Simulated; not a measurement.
# F3H2NZr: molecular dynamics, part 2 of 2

Purpose: to follow the molecule's vibrations and see whether its bonds hold. The start is relaxed first. Runs: 250 steps of 0.5 fs under a Nosé-Hoover thermostat at 300 K; 250 steps of 0.5 fs under a Nosé-Hoover thermostat at 400 K.

RKS PBE0/def2-SVP. Earlier steps stand in the parts before.

## (11) Frames and traces

One step in 13; energies are changes from step 0:

```tsv
time (fs)	T (K)	potential energy change (meV/atom)	conserved energy change (meV/atom)
0.0	400	0.0	0.00
6.5	223	16.5	0.11
13.0	153	23.1	0.03
19.5	244	15.4	0.06
26.0	269	14.3	0.08
32.5	189	22.9	0.04
39.0	101	32.1	0.13
45.5	247	20.1	0.04
52.0	256	22.2	0.08
58.5	99	38.9	0.11
65.0	193	31.7	0.05
71.5	436	14.4	0.12
78.0	440	21.4	0.09
84.5	213	47.1	0.10
91.0	279	44.8	0.18
97.5	731	11.4	0.08
104.0	744	22.2	0.14
110.5	462	55.8	0.21
117.0	639	45.2	0.10
123.5	823	35.9	0.17
125.0	749	44.2	0.22
```

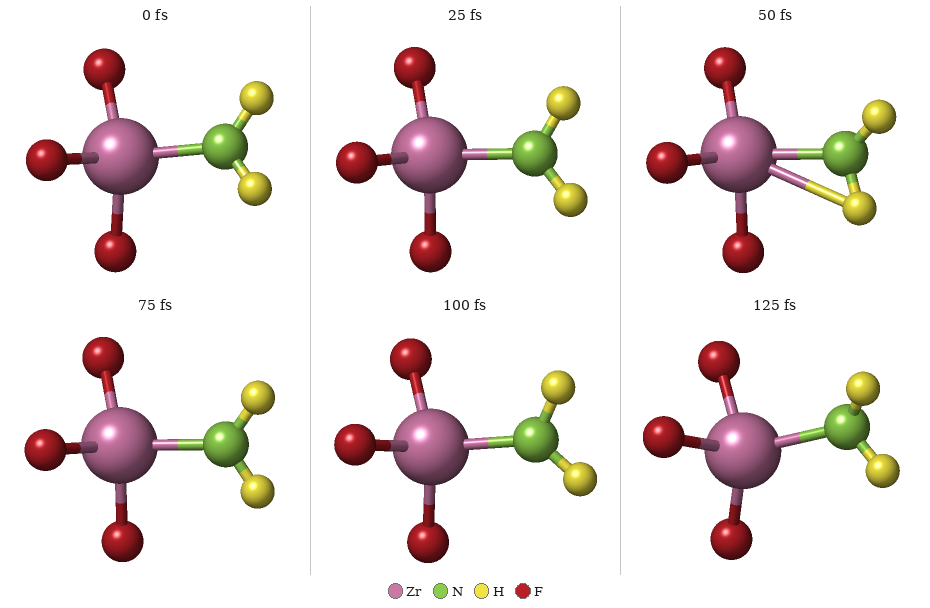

Six frames of the run, seen from a chosen angle. Sticks join atoms within a bonding distance in each frame.

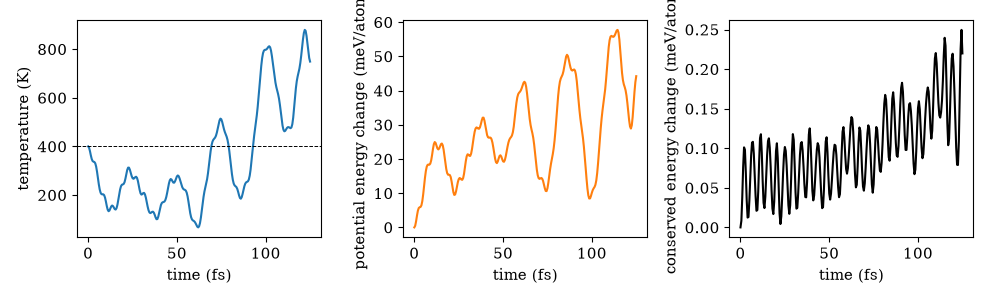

Traces against time; each panel has its own scale. The dashed line is the set temperature.

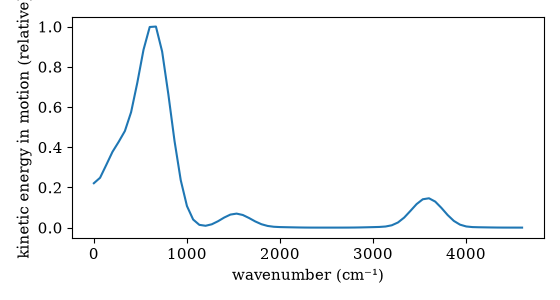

Power spectrum of the mass-weighted velocities; a run of 125 fs resolves no finer than about 530 cm⁻¹.

Maxima of the velocity power spectrum (cm⁻¹, relative height; resolution about 530 cm⁻¹): 670 (100).

## (12) Snapshots as a file

Positions (Å) and forces (eV/Å):

```xyz
7
time_fs=15.5 T=140 dE=0.1717
Zr    0.034    0.008    0.028   -0.465   -1.743   -0.268
N    -0.067   -0.056    1.990   -0.320   -0.607    2.321
H    -0.714   -0.502    2.684    0.539    0.581   -1.044
H     0.764    0.183    2.536    0.044    0.123   -0.019
F     1.835    0.024   -0.522    0.895    0.093   -0.233
F    -0.923    1.481   -0.569   -0.811    1.470   -0.616
F    -0.982   -1.529   -0.486    0.117    0.083   -0.141
7
time_fs=31.0 T=208 dE=0.1464
Zr    0.041   -0.002    0.015   -0.127    1.204    0.537
N    -0.086   -0.104    2.057    0.759    0.409   -1.569
H    -0.822   -0.576    2.546   -0.546   -0.312    0.450
H     0.615    0.239    2.704    0.053    0.052    0.230
F     1.910    0.017   -0.539   -0.965    0.023    0.260
F    -0.996    1.562   -0.595    0.889   -1.125    0.374
F    -0.989   -1.517   -0.430   -0.063   -0.251   -0.281
7
time_fs=47.0 T=263 dE=0.1348
Zr    0.044    0.009    0.012   -0.110    0.203    0.374
N    -0.059   -0.139    2.031    0.751    0.786   -0.674
H    -0.928   -0.571    2.285   -0.651   -0.384    0.557
H     0.370    0.318    2.842   -0.139   -0.248   -0.304
F     1.894    0.015   -0.532   -0.499    0.083    0.058
F    -0.984    1.542   -0.590    0.519   -0.514    0.178
F    -1.000   -1.528   -0.401    0.129    0.074   -0.189
7
time_fs=62.5 T=71 dE=0.2958
Zr    0.043    0.023    0.017   -0.517   -2.457   -0.393
N    -0.055   -0.137    1.953   -1.180   -0.261    2.854
H    -0.903   -0.652    2.318    1.064    0.549   -0.556
H     0.341    0.323    2.781    0.088   -0.155   -0.422
F     1.829    0.023   -0.522    1.474    0.158   -0.500
F    -0.920    1.478   -0.571   -1.096    2.011   -0.772
F    -0.998   -1.535   -0.398    0.166    0.155   -0.210
7
time_fs=78.0 T=440 dE=0.1500
Zr    0.030   -0.008    0.020    0.020    1.442    0.559
N    -0.090   -0.103    2.067   -0.098   -0.248   -1.559
H    -0.653   -0.776    2.568   -0.400   -0.226    0.036
H     0.576    0.246    2.721    0.753    0.591    0.636
F     1.885    0.051   -0.557   -0.840   -0.056    0.248
F    -0.934    1.583   -0.618    0.730   -1.073    0.401
F    -0.978   -1.531   -0.422   -0.165   -0.429   -0.320
7
time_fs=94.0 T=472 dE=0.2096
Zr    0.013   -0.020    0.036    0.019    1.100    0.266
N    -0.063   -0.072    2.110    1.291    1.043   -2.433
H    -0.562   -0.695    2.697   -0.540   -0.647    0.910
H     0.710    0.410    2.584   -0.471   -0.263    0.218
F     1.870    0.081   -0.576   -1.224   -0.130    0.475
F    -0.879    1.610   -0.638    0.721   -1.351    0.582
F    -0.965   -1.568   -0.492    0.204    0.247   -0.018
7
time_fs=109.5 T=485 dE=0.3692
Zr   -0.008   -0.012    0.060   -0.679   -3.428   -0.839
N     0.050   -0.024    2.000   -0.447    0.552    3.624
H    -0.637   -0.501    2.638    0.934    0.508   -0.742
H     0.559    0.688    2.581   -0.536   -0.914   -0.616
F     1.726    0.103   -0.550    2.030    0.123   -0.612
F    -0.740    1.512   -0.605   -1.431    2.775   -1.030
F    -0.930   -1.591   -0.582    0.127    0.383    0.214
7
time_fs=125.0 T=749 dE=0.3095
Zr   -0.045   -0.062    0.072    1.169    2.294   -0.060
N     0.152    0.073    2.108   -1.714   -1.585   -1.082
H    -0.548   -0.371    2.712    0.095   -0.437   -0.209
H     0.440    0.811    2.684    1.124    1.705    0.783
F     1.738    0.135   -0.572   -0.226   -0.274    0.111
F    -0.701    1.628   -0.646    0.038   -1.043    0.485
F    -0.879   -1.581   -0.666   -0.487   -0.661   -0.028
```

Reading of run 2. Against a set 400 K the second half averages 490 K, going from 71 to 749 K over that half. The conserved energy strays from its start by at most 0.25 meV/atom, 0.8 % of the mean kinetic energy, which is good for a step of 0.5 fs. No bond forms or breaks.

## (13) Outcome

What follows sums up all 2 parts.

| quantity | value |
| --- | --- |
| relaxation of the start | 5 moves, 0.747 eV lower |
| run 1: length | 250 steps of 0.5 fs |
| run 1: temperature, first and last step | 300 and 351 K |
| run 1: temperature, second half | mean 205 K, from 53 to 372 K |
| run 1: potential energy, second half | +16 meV/atom from this run's first step |
| run 1: largest change of the conserved energy | 0.05 meV/atom |
| run 1: bonds formed or broken | 0 |
| run 2: length | 250 steps of 0.5 fs |
| run 2: temperature, first and last step | 400 and 749 K |
| run 2: temperature, second half | mean 490 K, from 71 to 879 K |
| run 2: potential energy, second half | +33 meV/atom from this run's first step |
| run 2: largest change of the conserved energy | 0.25 meV/atom |
| run 2: bonds formed or broken | 0 |

Mean temperatures of the second halves: 205 K, 490 K. No bond formed or broke in any run. A run of 125 fs with 7 atoms shows the motion but fixes no equilibrium value. The nuclei move classically, without zero-point motion, which matters most for hydrogen.

Wall-clock times with 7 atoms in the input: PBE0/def2-SVP relaxation, 20 s; PBE0/def2-SVP dynamics (2 runs), 11 to 12 min each. They ran on 2 threads of Arm Neoverse V1. Launch command: `dft run input.yaml --threads 2 --pin off --max-ram 3072MiB --backend cpu --events-out ev --progress --plain --runs-dir out`. The times give a sense of scale, and aren't a controlled comparison. The hosts were shared, so the times are rough. The program was a development build.
